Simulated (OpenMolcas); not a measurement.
# CHBS2 (SMILES S=C1BS1) in OpenMolcas

Aim: the excited states of CHBS2.

Program for the calculation: OpenMolcas 26.06.

### 1 The system as given

The species is CHBS2 (5 atoms), meant as a singlet with charge 0. SMILES: `S=C1BS1`. The shape is that of a GFN2-xTB optimisation.

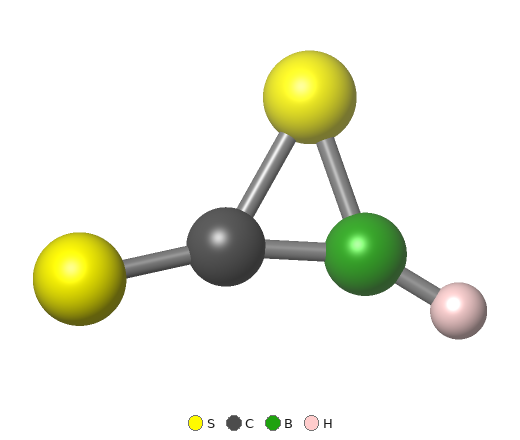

Viewed from a chosen angle; sulfur yellow, carbon dark grey, boron green, hydrogen pink.

### 2 The input as written

Contents of coord.xyz:

```xyz
5

S     -0.692270    -1.696850     1.322960
C     -0.231400    -0.500950     0.371930
B      0.526130     0.582450    -0.288840
S     -1.070520     0.381870    -1.004080
H      1.468060     1.233480    -0.401970
```

Contents of step16.inp:

```
>>> EXPORT MOLCAS_PRINT=2
&GATEWAY
Coord
coord.xyz
Basis
ANO-RCC-VDZP
Group
NoSym
RICD
&SEWARD
&RASSCF
FileOrb
$CurrDir/step2.RasOrb
Spin
1
Nactel
4 0 0
Inactive
20
Ras2
4
CIRoot
6 6 1
OrbListing
Nothing
OrbAppear
Compact
&CASPT2
Multistate
all
```

Launch:

```console
$ export MOLCAS_MEM=2
$ pymolcas step16.inp > step16.log
```

Standard output:

```text
--- Start Module: gateway ---

                                              &GATEWAY

                       available to each process: 2.0 MB of memory, 1 thread

---------------------------------------------------------------------------------------------
  Nr.	 Label		Type		Offset		Length	   Atime	  Address
---------------------------------------------------------------------------------------------
  1	FILETABL    	CHAR	-61485327663880	       26929           5	[0xaaaae3b31060]
  2	DBSC        	CHAR	    -273060696	     1456001          58	[0xe2967e89c010]
---------------------------------------------------------------------------------------------
Maximal available memory for Molcas = 517070
 ?mma_allo_?D: error: out-of-memory
 label: Shells
  available (kB):          517
  required  (kB):          792

--- Stop Module: gateway /rc=-6 ---

.########################.
.# Non-zero return code #.
.########################.

    Timing: Wall=0.03 User=0.02 System=0.01
```

Wall time 0.2 s (1 thread of Arm Neoverse V2, shared host).

### 3 Diagnosis

The job broke off with an error.

The telling line is `?mma_allo_?D: error: out-of-memory`. What is wrong: too little memory is allowed.
